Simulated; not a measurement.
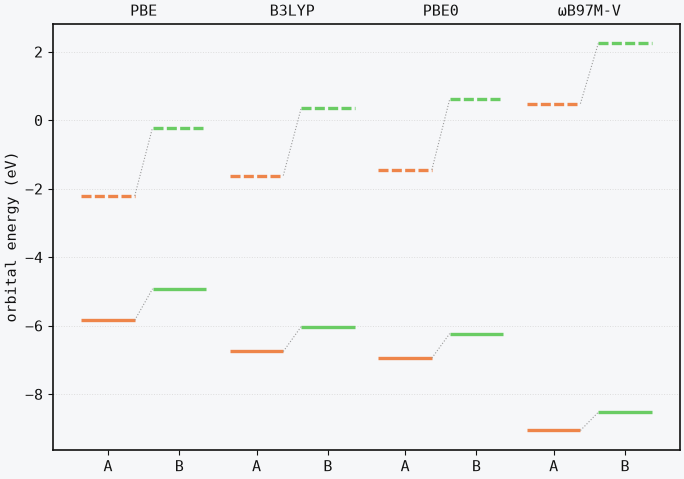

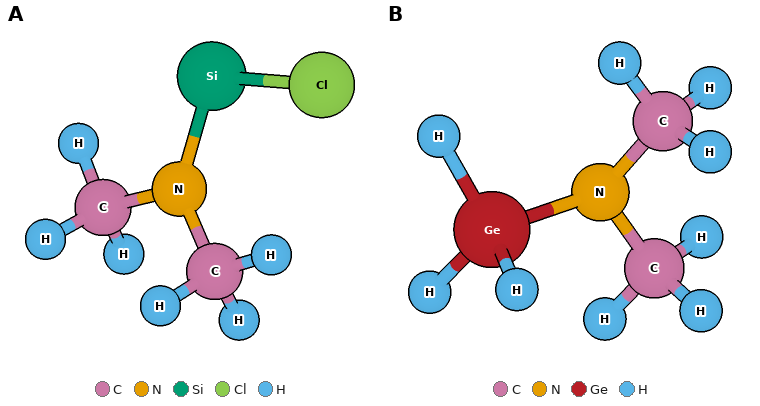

One change: A, C₂H₆ClNSi (SMILES CN(C)[Si]Cl), becomes B, C₂H₉GeN (SMILES C[N](C)[GeH3]). SiCl (bound through Si) on N is replaced by GeH₃. HOMO (solid) and LUMO (dashed) computed in def2-TZVPP at PBE0-D4/def2-TZVP geometries, both minima by their frequencies, gas phase. Empty levels above zero depend strongly on the basis.

Q: What does the change do to HOMO and LUMO?

A: PBE: the HOMO rises by 0.92 eV, the LUMO rises by 2.00 eV, and the separation goes from 3.63 to 4.71 eV. B3LYP: the HOMO rises by 0.72 eV, the LUMO rises by 1.96 eV, and the separation goes from 5.14 to 6.38 eV. PBE0: the HOMO rises by 0.71 eV, the LUMO rises by 2.06 eV, and the separation goes from 5.50 to 6.84 eV. ωB97M-V: the HOMO rises by 0.53 eV, the LUMO rises by 1.76 eV, and the separation goes from 9.55 to 10.77 eV.

Q: Do the functionals agree on the effect?

A: They agree on the direction for both levels; the HOMO shift lies between 0.53 and 0.92 eV and the LUMO shift between 1.76 and 2.06 eV, while the separations themselves differ by up to 6.1 eV between functionals.

Note: one conformer of each flexible molecule.
